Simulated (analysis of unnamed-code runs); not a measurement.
# Image-charge correction for H_i in BAs, charge −1

An H interstitial, placed at a bond centre next to As in BAs (F4̄3m), in a supercell of 54 atoms by PBEsol in GPAW. The plot shows how the electrostatic potential at each atom differs from that in the perfect host once the defect carries the charge −1, beside the potential of a point charge in the host's dielectric, repeated with the cell.

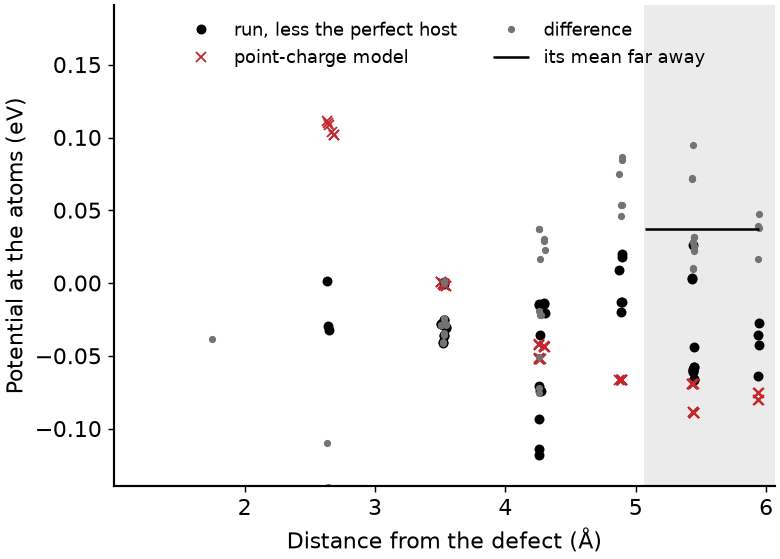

Near the defect the model needn't fit, since the charge is spread out and the atoms there have moved; far away the two should differ by a constant alone. The shaded range begins at 5.1 Å, the radius of the largest sphere that fits into the cell around the defect. Over the 16 atoms there the difference averages 0.037 eV, with a spread of 0.023 eV. The correction to the formation energy is the model's energy plus the charge times that shift: 0.221 + (−1) × (0.037) = 0.184 eV. The marks of seven atoms near the defect lie partly outside the plot.

Unless a measurement is named, the values are calculated.

Wall times in the study that this comes from, which may hold more runs than are used here, all on 4 MPI ranks of Arm Neoverse V1, shared host:

| program | run | level | formula | atoms | charge | k-mesh | cutoff | runs | wall time |
| --- | --- | --- | --- | --- | --- | --- | --- | --- | --- |
| Quantum ESPRESSO's pw.x and pp.x | relaxation of atoms and post-processing | PBEsol | B27As27H | 55 | -1 to +1 | – | 544.2 eV | 2 | 16 to 23 min each |
| Quantum ESPRESSO's pw.x and pp.x | SCF and post-processing | PBEsol | BAs | 54 | 0 | 2×2×2 | 544.2 eV | 1 | 2.2 min |
| Quantum ESPRESSO's pw.x and pp.x | SCF and post-processing | PBEsol | B27As27H | 55 | -1 to +1 | 2×2×2 | 544.2 eV | 2 | 3.8 to 4.2 min each |
| Quantum ESPRESSO's pw.x and pp.x | relaxation of atoms and post-processing | PBEsol, spin-polarised | B27As27H | 55 | 0 | – | 544.2 eV | 1 | 31 min |
| Quantum ESPRESSO's pw.x and pp.x | SCF and post-processing | PBEsol, spin-polarised | B27As27H | 55 | 0 | 2×2×2 | 544.2 eV | 1 | 8.5 min |
